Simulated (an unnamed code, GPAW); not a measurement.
# STM contrast on Cl/Pd(100)

Aim: Tersoff-Hamann images of Cl/Pd(100) at several biases.

Method: unnamed-code plane waves; slab in vacuum with a dipole correction, relaxation; PAW set soft_1, in the first sound run; inputs show where later runs differ, in GPAW 26.7.0 and the unnamed code.

### 1. The starting structure

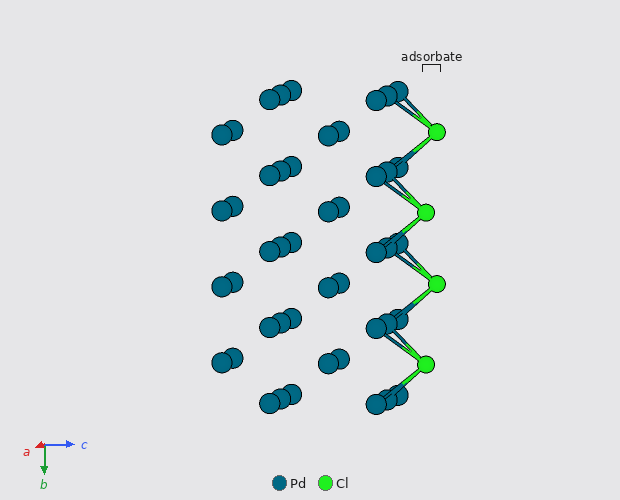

The cell as given, from the side, with the c axis across the page (palladium blue, chlorine green). 1×2×1 cells are drawn. Bonds to atoms that aren't drawn are left out. Some periodic images of atoms are drawn too.

The cell holds 18 atoms: 16 Pd and 2 Cl. Cell: a = 5.501 Å, b = 5.501 Å, c = 25.454 Å, α = 90.0°, β = 90.0°, γ = 90.0°. Vacuum lies along c.

### 2. Relaxation

The atoms are relaxed first, since the surface dipole, and with it the work function, follows the positions of the outer layers. The lowest 8 atoms are held at bulk positions and keep their forces.

Input file input.yaml:

```yaml
crystal:
  lattice:
    - [5.5012907576, 0.0, 0.0]
    - [0.0, 5.5012907576, 0.0]
    - [0.0, 0.0, 25.4537665829]
  atoms:
    - { symbol: Pd, position: [0.25, 0.25, 0.3535822477] }
    - { symbol: Pd, position: [0.0, 0.0, 0.4299953001] }
    - { symbol: Pd, position: [0.25, 0.25, 0.5064083525] }
    - { symbol: Pd, position: [0.0, 0.0, 0.5828214049] }
    - { symbol: Pd, position: [0.25, 0.75, 0.3535822477] }
    - { symbol: Pd, position: [0.0, 0.5, 0.4299953001] }
    - { symbol: Pd, position: [0.25, 0.75, 0.5064083525] }
    - { symbol: Pd, position: [0.0, 0.5, 0.5828214049] }
    - { symbol: Pd, position: [0.75, 0.25, 0.3535822477] }
    - { symbol: Pd, position: [0.5, 0.0, 0.4299953001] }
    - { symbol: Pd, position: [0.75, 0.25, 0.5064083525] }
    - { symbol: Pd, position: [0.5, 0.0, 0.5828214049] }
    - { symbol: Pd, position: [0.75, 0.75, 0.3535822477] }
    - { symbol: Pd, position: [0.5, 0.5, 0.4299953001] }
    - { symbol: Pd, position: [0.75, 0.75, 0.5064083525] }
    - { symbol: Pd, position: [0.5, 0.5, 0.5828214049] }
    - { symbol: Cl, position: [0.25, 0.25, 0.6464177523] }
    - { symbol: Cl, position: [0.75, 0.75, 0.6464177523] }
kpoints:
  mp_grid: { grid: [6, 6, 1] }
hamiltonian:
  xc: pbe
  pseudopotentials: { kind: paw, paw: { folder: soft_1 } }
scf:
  occupations: { method: fermi_dirac, width: 0.1 }
efield:
  axis: 3
  dipole_correction: true
  ramp_width: 0.05
relax:
  f_tol: 0.02
  max_steps: 60
  constraints: [{ sites: [0, 1, 4, 5, 8, 9, 12, 13] }]
output:
  write_potential: true
  write_density: true
  volumetric_format: npy
```

Command:

```console
> dft run input.yaml --threads 4 --pin off --max-ram 8192MiB --backend cpu --events-out ev --progress --plain --runs-dir out
```

Numbers of over 12 decimals in the logs are rounded to 6 here.

What it wrote:

```text
Engine: dft, aarch64-unknown-linux-gnu
Pseudopotentials: kind: paw
Pseudopotential: Pd, paw, valence charge 18, recommended cutoff 420 eV (normal), soft_1/Pd.paw
Pseudopotential: Cl, paw, valence charge 7, recommended cutoff 420 eV (normal), soft_1/Cl.paw
Functional definition: PBE
  parameter kappa = 0.804
  parameter beta = 0.066725
  exchange = pbe_x(kappa = kappa, mu = beta*pi^2/3)
  correlation = pbe_c(beta = beta)
Crystal: 18 atoms, lattice volume = 770.338 Å³
Basis set: ecut = 420 eV, 14985 PW (Γ), exchange–correlation on 80×80×360 points (8 copies of the dense FFT grid, shifted against one another)
Bands: 182, of which v1, the nominal top of the filled ones, is band 151 counted from 1 (150 counted from 0)
Symmetry: 16 space group operations
Space group: P4mm (ITA 99), of the structure as read, at distance tolerance 9.2e-5 Å
k-points: 10 of 36
Non-local potential: Pd, projectors of the file, l = 0: 2, l = 1: 2, l = 2: 2, l = 3: 1
Non-local potential: Cl, projectors of the file, l = 0: 2, l = 1: 2, l = 2: 1
PAW form: soft (Blöchl's): semilocal exchange-correlation on the pseudo side does not see the compensation charge
PAW one-centre angular grid: Pd, 590 points (default); XC on 64 Gauss nodes
PAW one-centre angular grid: Cl, 110 points (default); XC on 64 Gauss nodes
Initial density: superposition of atomic densities (neutral atoms: chi_scale 0, normalization atom)
Initial wavefunctions: pseudopotential atomic-orbital guess
Functional: x = pbe(κ = 0.804, μ = 0.219515), c = pbe(β = 0.066725)
SCF iter   1: F=—  HF=-113739.612611 eV  |F-HF|=—  |Δ(HF+E_count)|=         —  Δρ=8.99e-2  dr2=8.61e1  ethr=3.10e-3  p=-0.000 e·Å  D=-4.47e-8 V/Å  ΔV_dip=0.00 eV  dr2_dipole=1.36e-2  V_vac-E_F(+/−)=2.61/2.61 eV  ⟨swp⟩=6.8  Hψ=7334  notcnv=0  defer=58
efield: sawtooth ramp at fractional position 0.9750 (placed from the atoms, in the widest stretch of the axis that holds none; the zero of the levels goes with the place), width 0.0500; the density the first Hamiltonian is built on has a dipole p = -0.000 e·Å; the dipole correction subtracts the counter field D = -4.47e-8 V/Å, which shifts the + side's vacuum level by +0.00 eV against the − side's; the planar-averaged density in the ramp window peaks in size at 6.5e-7 e/Å³
preconditioner: auto → LDOS  [metal: Δε(μ)=0.011 eV  Ē_g=6.657 eV  σ=0.100 eV  W_gap=0.03  n_scr=150 (ndim 8)  ℏωp=17.6 eV  f_vac=0.610  D(μ)=32.03/eV (n_scr^D=298)  β→1.0]
SCF iter   2: F=—  HF=-113745.333481 eV  |F-HF|=—  |Δ(HF+E_count)|=    5.72e0  Δρ=1.02e-1  dr2=8.37e1  ethr=3.10e-3  p=0.119 e·Å  D=2.79e-2 V/Å  ΔV_dip=-0.71 eV  dr2_dipole=4.33e-1  V_vac-E_F(+/−)=3.95/4.66 eV  ⟨swp⟩=3.8  Hψ=4800  notcnv=0  defer=128
SCF iter   3: F=—  HF=-113723.779656 eV  |F-HF|=—  |Δ(HF+E_count)|=    2.16e1  Δρ=1.64e-2  dr2=5.87e0  ethr=3.10e-3  p=0.150 e·Å  D=3.53e-2 V/Å  ΔV_dip=-0.90 eV  dr2_dipole=3.95e-1  V_vac-E_F(+/−)=4.14/5.03 eV  ⟨swp⟩=3.3  Hψ=4551  notcnv=0  defer=182
SCF iter   4: F=—  HF=-113723.286227 eV  |F-HF|=—  |Δ(HF+E_count)|=   4.93e-1  Δρ=6.92e-3  dr2=2.39e0  ethr=1.94e-3  p=-0.007 e·Å  D=-1.69e-3 V/Å  ΔV_dip=0.04 eV  dr2_dipole=5.41e-2  V_vac-E_F(+/−)=4.80/4.75 eV  ⟨swp⟩=2.7  Hψ=2844  notcnv=0  defer=160
SCF iter   5: F=—  HF=-113723.057863 eV  |F-HF|=—  |Δ(HF+E_count)|=   2.28e-1  Δρ=4.17e-3  dr2=4.83e-1  ethr=7.91e-4  p=-0.000 e·Å  D=-6.40e-5 V/Å  ΔV_dip=0.00 eV  dr2_dipole=3.83e-2  V_vac-E_F(+/−)=5.20/5.20 eV  ⟨swp⟩=2.5  Hψ=2429  notcnv=0  defer=160
SCF iter   6: F=—  HF=-113723.039012 eV  |F-HF|=—  |Δ(HF+E_count)|=   1.89e-2  Δρ=2.22e-3  dr2=1.52e-1  ethr=1.60e-4  p=-0.028 e·Å  D=-6.53e-3 V/Å  ΔV_dip=0.17 eV  dr2_dipole=1.41e-2  V_vac-E_F(+/−)=5.27/5.10 eV  ⟨swp⟩=1.7  Hψ=2295  notcnv=0  defer=164
SCF iter   7: F=—  HF=-113723.031417 eV  |F-HF|=—  |Δ(HF+E_count)|=   7.60e-3  Δρ=9.43e-4  dr2=2.26e-2  ethr=5.04e-5  p=-0.047 e·Å  D=-1.10e-2 V/Å  ΔV_dip=0.28 eV  dr2_dipole=3.59e-4  V_vac-E_F(+/−)=5.38/5.10 eV  ⟨swp⟩=2.0  Hψ=2426  notcnv=0  defer=164
SCF iter   8: F=—  HF=-113723.029221 eV  |F-HF|=—  |Δ(HF+E_count)|=   2.20e-3  Δρ=5.20e-4  dr2=5.07e-3  ethr=7.49e-6  p=-0.050 e·Å  D=-1.18e-2 V/Å  ΔV_dip=0.30 eV  dr2_dipole=8.21e-5  V_vac-E_F(+/−)=5.40/5.10 eV  ⟨swp⟩=2.0  Hψ=2494  notcnv=0  defer=164
SCF iter   9: F=—  HF=-113723.028965 eV  |F-HF|=—  |Δ(HF+E_count)|=   2.56e-4  Δρ=2.29e-4  dr2=1.24e-3  ethr=1.68e-6  p=-0.051 e·Å  D=-1.20e-2 V/Å  ΔV_dip=0.31 eV  dr2_dipole=5.92e-5  V_vac-E_F(+/−)=5.40/5.09 eV  ⟨swp⟩=1.9  Hψ=2391  notcnv=0  defer=164
SCF iter  10: F=—  HF=-113723.028888 eV  |F-HF|=—  |Δ(HF+E_count)|=   7.72e-5  Δρ=1.07e-4  dr2=2.26e-4  ethr=4.09e-7  p=-0.052 e·Å  D=-1.21e-2 V/Å  ΔV_dip=0.31 eV  dr2_dipole=2.62e-5  V_vac-E_F(+/−)=5.40/5.09 eV  ⟨swp⟩=2.2  Hψ=2319  notcnv=0  defer=164
SCF iter  11: F=-113723.028881 eV  HF=-113723.028882 eV  |F-HF|=1.92e-6  |Δ(HF+E_count)|=   5.52e-6  Δρ=2.49e-5  dr2=9.76e-6  ethr=3.31e-9  p=-0.052 e·Å  D=-1.22e-2 V/Å  ΔV_dip=0.31 eV  dr2_dipole=3.23e-7  V_vac-E_F(+/−)=5.41/5.09 eV  ⟨swp⟩=11.6  Hψ=16525  notcnv=0
SCF 1 converged in 11 iterations: F = -113723.028881 eV  dr2 = 9.76e-6
  greatest PAW one-centre occupation: 1.000 electrons in one spin orbital (limit 2), on the Pd atom at site 11 (counted from 0), in its partial waves of l = 0
relax step   1: F+E_penalty+E_count = -113723.02888057 eV  Δ(F+E_penalty+E_count) = +0.000e0 eV  max|allowed force component| = 3.819e-1 eV/Å  Δτ_max = 0.0000 Å  (11 SCF iters, dr2 threshold 1.00e-5 eV, accepted)
Initial density: handed on by an earlier stage of this run
Initial wavefunctions: those handed on with the density
iter 1 solved again at ethr=3.45e-4 eV; its pass at ethr=3.10e-3 eV (dr2=1.04e0 eV) is discarded
SCF iter   1: F=—  HF=-113723.290179 eV  |F-HF|=—  |Δ(HF+E_count)|=         —  Δρ=9.73e-3  dr2=1.06e0  ethr=3.45e-4  p=-0.052 e·Å  D=-1.22e-2 V/Å  ΔV_dip=0.31 eV  dr2_dipole=1.93e-1  V_vac-E_F(+/−)=5.44/5.13 eV  ⟨swp⟩=1.2  Hψ=7620  notcnv=0  defer=133
efield: sawtooth ramp at fractional position 0.9750 (handed on by an earlier solve), width 0.0500; the density the first Hamiltonian is built on has a dipole p = -0.052 e·Å; the dipole correction subtracts the counter field D = -1.22e-2 V/Å, which shifts the + side's vacuum level by +0.31 eV against the − side's; the planar-averaged density in the ramp window peaks in size at 9.0e-7 e/Å³
preconditioner: auto → LDOS  [metal: Δε(μ)=0.022 eV  Ē_g=7.371 eV  σ=0.100 eV  W_gap=0.05  n_scr=150 (ndim 8)  ℏωp=17.6 eV  f_vac=0.599  D(μ)=35.03/eV (n_scr^D=330)  β→1.0]
[...]
SCF iter   8: F=—  HF=-113723.154162 eV  |F-HF|=—  |Δ(HF+E_count)|=   1.34e-7  Δρ=1.37e-5  dr2=4.91e-6  ethr=4.86e-9  p=-0.076 e·Å  D=-1.78e-2 V/Å  ΔV_dip=0.45 eV  dr2_dipole=3.10e-8  V_vac-E_F(+/−)=5.55/5.10 eV  ⟨swp⟩=1.2  Hψ=1761  notcnv=0  defer=163
SCF iter   9: F=-113723.154162 eV  HF=-113723.154162 eV  |F-HF|=7.58e-8  |Δ(HF+E_count)|=   5.72e-8  Δρ=4.38e-6  dr2=3.36e-7  ethr=4.40e-10  p=-0.076 e·Å  D=-1.78e-2 V/Å  ΔV_dip=0.45 eV  dr2_dipole=1.47e-8  V_vac-E_F(+/−)=5.55/5.10 eV  ⟨swp⟩=9.9  Hψ=14447  notcnv=0
SCF 3 converged in 9 iterations: F = -113723.154162 eV  dr2 = 3.36e-7
  greatest PAW one-centre occupation: 0.999 electrons in one spin orbital (limit 2), on the Pd atom at site 11 (counted from 0), in its partial waves of l = 0
relax step   3: F+E_penalty+E_count = -113723.15416188 eV  Δ(F+E_penalty+E_count) = -6.893e-3 eV  max|allowed force component| = 5.513e-2 eV/Å  Δτ_max = 0.0262 Å  (9 SCF iters, dr2 threshold 1.33e-6 eV, accepted)
[...]
relax step   4: F+E_penalty+E_count = -113723.15486324 eV  Δ(F+E_penalty+E_count) = -7.014e-4 eV  max|allowed force component| = 4.696e-3 eV/Å  Δτ_max = 0.0099 Å  (9 SCF iters, dr2 threshold 4.34e-7 eV, accepted)
iter 1 solved again at ethr=2.57e-11 eV; its pass at ethr=3.10e-3 eV (dr2=7.77e-8 eV) is discarded
SCF iter   1: F=—  HF=-113723.154561 eV  |F-HF|=—  |Δ(HF+E_count)|=         —  Δρ=2.43e-6  dr2=7.76e-8  ethr=2.57e-11  p=-0.082 e·Å  D=-1.92e-2 V/Å  ΔV_dip=0.49 eV  dr2_dipole=8.52e-12  V_vac-E_F(+/−)=5.59/5.10 eV  ⟨swp⟩=1.0  Hψ=4311  notcnv=0  defer=163
efield: sawtooth ramp at fractional position 0.9750 (handed on by an earlier solve), width 0.0500; the density the first Hamiltonian is built on has a dipole p = -0.082 e·Å; the dipole correction subtracts the counter field D = -1.92e-2 V/Å, which shifts the + side's vacuum level by +0.49 eV against the − side's; the planar-averaged density in the ramp window peaks in size at 7.2e-7 e/Å³
preconditioner: auto → LDOS  [metal: Δε(μ)=0.016 eV  Ē_g=7.389 eV  σ=0.100 eV  W_gap=0.04  n_scr=150 (ndim 8)  ℏωp=17.6 eV  f_vac=0.600  D(μ)=35.07/eV (n_scr^D=330)  β→1.0]
SCF iter   2: F=—  HF=-113723.154863 eV  |F-HF|=—  |Δ(HF+E_count)|=   3.02e-4  Δρ=1.65e-6  dr2=6.45e-8  ethr=2.57e-11  p=-0.082 e·Å  D=-1.92e-2 V/Å  ΔV_dip=0.49 eV  dr2_dipole=8.89e-10  V_vac-E_F(+/−)=5.59/5.10 eV  ⟨swp⟩=10.0  Hψ=12593  notcnv=0
SCF iter   3: F=-113723.154863 eV  HF=-113723.154863 eV  |F-HF|=1.80e-9  |Δ(HF+E_count)|=   5.62e-9  Δρ=1.17e-6  dr2=2.13e-8  ethr=2.13e-11  p=-0.082 e·Å  D=-1.92e-2 V/Å  ΔV_dip=0.49 eV  dr2_dipole=4.33e-12  V_vac-E_F(+/−)=5.59/5.10 eV  ⟨swp⟩=7.4  Hψ=11977  notcnv=0
SCF 5 converged in 3 iterations: F = -113723.154863 eV  dr2 = 2.13e-8
relax step   5: F+E_penalty+E_count = -113723.15486329 eV  Δ(F+E_penalty+E_count) = -4.571e-8 eV  max|allowed force component| = 4.700e-3 eV/Å  Δτ_max = 0.0000 Å  (3 SCF iters, accepted)
NSCF: frozen V_eff on 10 k-points
the band table was solved once a step of the walk had ended and its energy, with any forces and stress, was formed, with the checks that follow a solve (8984 applications of the Hamiltonian). They found nothing against the state; the energy, forces and stress were not computed again (output.eigenvalues in the input reference)
WARN: The output density's exchange-correlation potential varies sharply where the density is thin. Do not read a vacuum level from v_tot or v_xc, or from such a field of the output density. On a cell that repeats whose density bears no net charge and no dipole along the vacuum's axis use v_es (v_loc + v_h of the components); under efield.dipole_correction with no amplitude use v_es + v_field, which holds any externa [...]
SCF converged after 3 iterations
Free energy (F): -113723.154863 eV
Harris-Foulkes:  -113723.154863 eV  (|F-HF|=1.80e-9)
Internal energy: -113722.043895 eV  (E = F + TS)
E sigma→0 (E₀):  -113722.599379 eV
Entropy (-TS):   -1.110969 eV (-61.720 meV/atom)
Fermi energy:    2.880243 eV
Dipole field:    D = -0.019191 V/Å  (p = -0.081698 e·Å, saw-weighted, corrected)
Work function:   Φ+ = 5.5892 eV   Φ− = 5.1007 eV
Levels:          The Fermi level and band energies are counted from a zero that moves with the ramp; work functions are not
--- Per-component energies (eV) ---
  E_band       = -7059.339266
  E_kinetic    = 7477.631016
  E_local      = -554276.844378  (includes V_loc(G=0)·N_el)
  E_nonlocal   = 6002.382648
  E_hartree    = 271801.310837
  E_xc         = -2421.044884
  E_vxc        = -3021.715798  (∫ρ·V_xc dr)
  E_paw        = -62297.445008  (= ΣΔE_a)
  E_vpaw       = -6840.239431  (= ΣTr[D̂ρ^β])
  E_aug_tail   = 0.004047  (compensation charges beyond the density's cutoff)
  E_efield     = 0.000784  (sawtooth field / dipole correction)
  E_vefield    = -3.158275  (∫n·V_field dr)
  E_ewald      = 219991.961042
  E_smearing   = -1.110969  (= −TS)
  E_closure    = -0.000000  (closes the sum)
  Σ components = -113723.154863   (vs F -113723.154863, Δ=0.00e0)
--- Forces (eV/Å), atoms counted from 1 ---
  atom   1  Pd    -0.00000000     0.00000000    -0.22208357
  atom   2  Pd    -0.00000000    -0.00000000     0.19133967
  atom   3  Pd    -0.00000000     0.00000000    -0.00230768
  atom   4  Pd    -0.00000000    -0.00000000    -0.00057931
  atom   5  Pd     0.00000000     0.00000000    -0.16102306
  atom   6  Pd     0.00000000    -0.00000000     0.19133967
  atom   7  Pd    -0.00000000     0.00000000     0.00469962
  atom   8  Pd    -0.00000000     0.00000000    -0.00057931
  atom   9  Pd     0.00000000     0.00000000    -0.16102306
  atom  10  Pd     0.00000000     0.00000000     0.19133967
  atom  11  Pd    -0.00000000    -0.00000000     0.00469962
  atom  12  Pd    -0.00000000     0.00000000    -0.00057931
  atom  13  Pd    -0.00000000     0.00000000    -0.22208357
  atom  14  Pd     0.00000000    -0.00000000     0.19133967
  atom  15  Pd    -0.00000000    -0.00000000    -0.00230768
  atom  16  Pd    -0.00000000    -0.00000000    -0.00057931
  atom  17  Cl     0.00000000     0.00000000    -0.00082246
  atom  18  Cl     0.00000000    -0.00000000    -0.00082246
  max |Σ_I F_I| component: 3.28e-5 eV/Å
--- Band table (eV; the first three rows and the last of 10) ---
  k-point 0: bands = [... 147 lower, 2.8038, 2.8408, 2.9642, 2.9642, 3.2133, 3.2268, 3.3099, 3.5268, ... 27 higher]
  k-point 1: bands = [... 147 lower, 2.7841, 2.8565, 2.9571, 3.0152, 3.0491, 3.1265, 3.1603, 3.3123, ... 27 higher]
  k-point 2: bands = [... 147 lower, 2.7931, 2.8105, 2.8259, 2.8541, 2.9054, 2.9234, 2.9658, 3.0353, ... 27 higher]
  k-point 9: bands = [... 147 lower, 2.4245, 2.5822, 2.5822, 2.8385, 2.8385, 2.8932, 2.8932, 2.9846, ... 27 higher]
--- Relaxed structure (5 steps of the walk, 5 accepted, 0 SCFs on fresh bases) ---
  F+E_penalty+E_count = -113723.15486329 eV   max|allowed force component| = 4.700e-3 eV/Å
  atoms:
    - { symbol: Pd, position: [0.25, 0.25, 0.3535822477] }
    - { symbol: Pd, position: [0.0, 0.0, 0.429995] }
    - { symbol: Pd, position: [0.25, 0.25, 0.510115] }
    - { symbol: Pd, position: [0, 0, 0.587893] }
    - { symbol: Pd, position: [0.25, 0.75, 0.3535822477] }
    - { symbol: Pd, position: [0.0, 0.5, 0.429995] }
    - { symbol: Pd, position: [0.25, 0.75, 0.507364] }
    - { symbol: Pd, position: [0, 0.5, 0.587893] }
    - { symbol: Pd, position: [0.75, 0.25, 0.3535822477] }
    - { symbol: Pd, position: [0.5, 0.0, 0.429995] }
    - { symbol: Pd, position: [0.75, 0.25, 0.507364] }
    - { symbol: Pd, position: [0.5, 0, 0.587893] }
    - { symbol: Pd, position: [0.75, 0.75, 0.3535822477] }
    - { symbol: Pd, position: [0.5, 0.5, 0.429995] }
    - { symbol: Pd, position: [0.75, 0.75, 0.510115] }
    - { symbol: Pd, position: [0.5, 0.5, 0.587893] }
    - { symbol: Cl, position: [0.25, 0.25, 0.654004] }
    - { symbol: Cl, position: [0.75, 0.75, 0.654004] }
```

It took 3.2 min on 4 threads of Arm Neoverse V2, shared host; peak memory 3.1 GiB.

The steps of the relaxation:

| step | energy less that of the first step (eV) | largest force component (eV/Å) |
| --- | --- | --- |
| 1 | 0.0000 | 0.3819 |
| 2 | -0.1184 | 0.1458 |
| 3 | -0.1253 | 0.0551 |
| 4 | -0.1260 | 0.0047 |
| 5 | -0.1260 | 0.0047 |

Forces are held to the 16 operations that the run works with; a distortion that breaks them can't arise in this run.

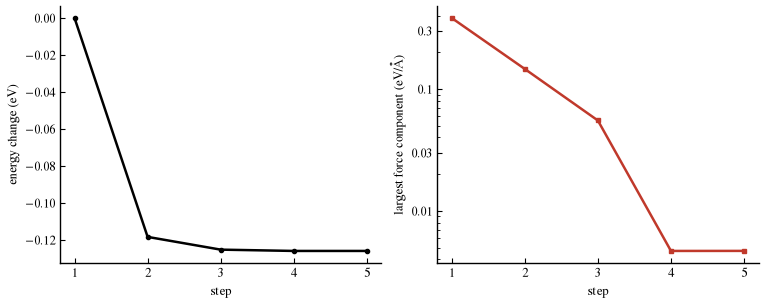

Energy and largest force along the relaxation.

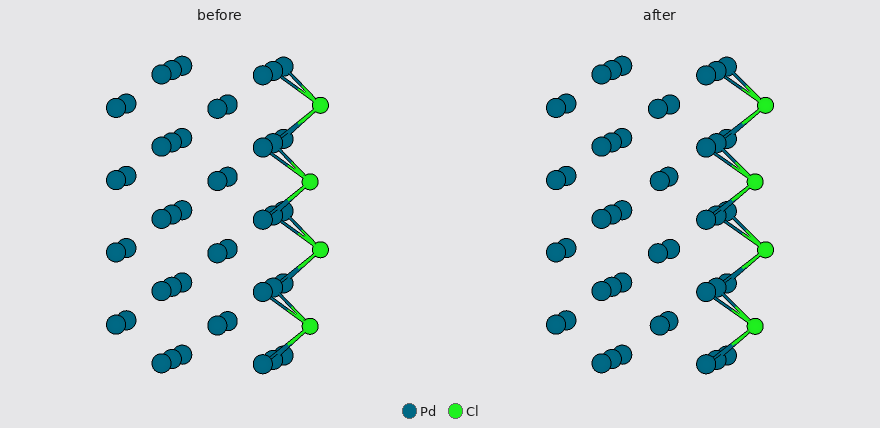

Before and after, at one scale. Bonds to atoms that aren't drawn are left out.

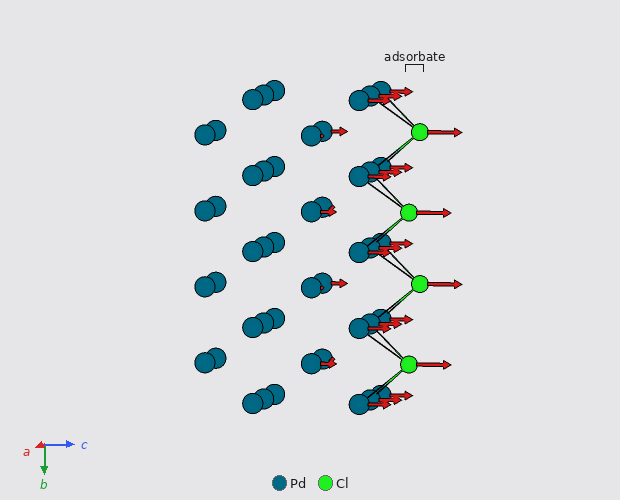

Displacements in the relaxation, exaggerated; the longest in the cell stands for 0.19 Å. Bonds to atoms that aren't drawn are left out. 1×2×1 cells are drawn. Some periodic images of atoms are drawn too.

The atoms that moved most (Å):

| atom | dx | dy | dz | length |
| --- | --- | --- | --- | --- |
| Cl18 | 0.000 | 0.000 | 0.193 | 0.193 |
| Cl17 | 0.000 | 0.000 | 0.193 | 0.193 |
| Pd4 | 0.000 | 0.000 | 0.129 | 0.129 |
| Pd8 | 0.000 | 0.000 | 0.129 | 0.129 |
| Pd16 | 0.000 | 0.000 | 0.129 | 0.129 |
| Pd12 | 0.000 | 0.000 | 0.129 | 0.129 |
| Pd3 | 0.000 | 0.000 | 0.094 | 0.094 |
| Pd15 | 0.000 | 0.000 | 0.094 | 0.094 |

Final coordinates:

```cif
data_structure
_symmetry_space_group_name_H-M 'P 1'
_symmetry_Int_Tables_number 1
_cell_length_a 5.5013
_cell_length_b 5.5013
_cell_length_c 25.4538
_cell_angle_alpha 90.000
_cell_angle_beta 90.000
_cell_angle_gamma 90.000
_cell_volume 770.34
loop_
_atom_site_label
_atom_site_type_symbol
_atom_site_fract_x
_atom_site_fract_y
_atom_site_fract_z
_atom_site_occupancy
Pd1 Pd 0.25000 0.25000 0.35358 1
Pd2 Pd 0.00000 0.00000 0.43000 1
Pd3 Pd 0.25000 0.25000 0.51012 1
Pd4 Pd 0.00000 0.00000 0.58789 1
Pd5 Pd 0.25000 0.75000 0.35358 1
Pd6 Pd 0.00000 0.50000 0.43000 1
Pd7 Pd 0.25000 0.75000 0.50736 1
Pd8 Pd 0.00000 0.50000 0.58789 1
Pd9 Pd 0.75000 0.25000 0.35358 1
Pd10 Pd 0.50000 0.00000 0.43000 1
Pd11 Pd 0.75000 0.25000 0.50736 1
Pd12 Pd 0.50000 0.00000 0.58789 1
Pd13 Pd 0.75000 0.75000 0.35358 1
Pd14 Pd 0.50000 0.50000 0.43000 1
Pd15 Pd 0.75000 0.75000 0.51012 1
Pd16 Pd 0.50000 0.50000 0.58789 1
Cl17 Cl 0.25000 0.25000 0.65400 1
Cl18 Cl 0.75000 0.75000 0.65400 1
```

Numbers from this step:

```yaml
free_energy: -113723.1549 eV
smearing_term_ts: 1.111 eV
symmetry_operations: 16
upper_work_function: 5.589 eV
lower_work_function: 5.101 eV
dipole_along_the_normal: -0.08170 e·Å
dipole_field: -0.01919 V/Å
vacuum_level_above: 8.469 eV
vacuum_level_below: 7.981 eV
```

[end of part 1 of 3]

[Logs are printed without paths, hosts, clocks, repeated set-up lines and the standing remarks that a program may print on its own settings, such as how far it seeks lower states.]

[Hosts, paths, dates, database ids (printed as entryN), source tags and the programs' standing remarks are cut or masked in the printed files.]
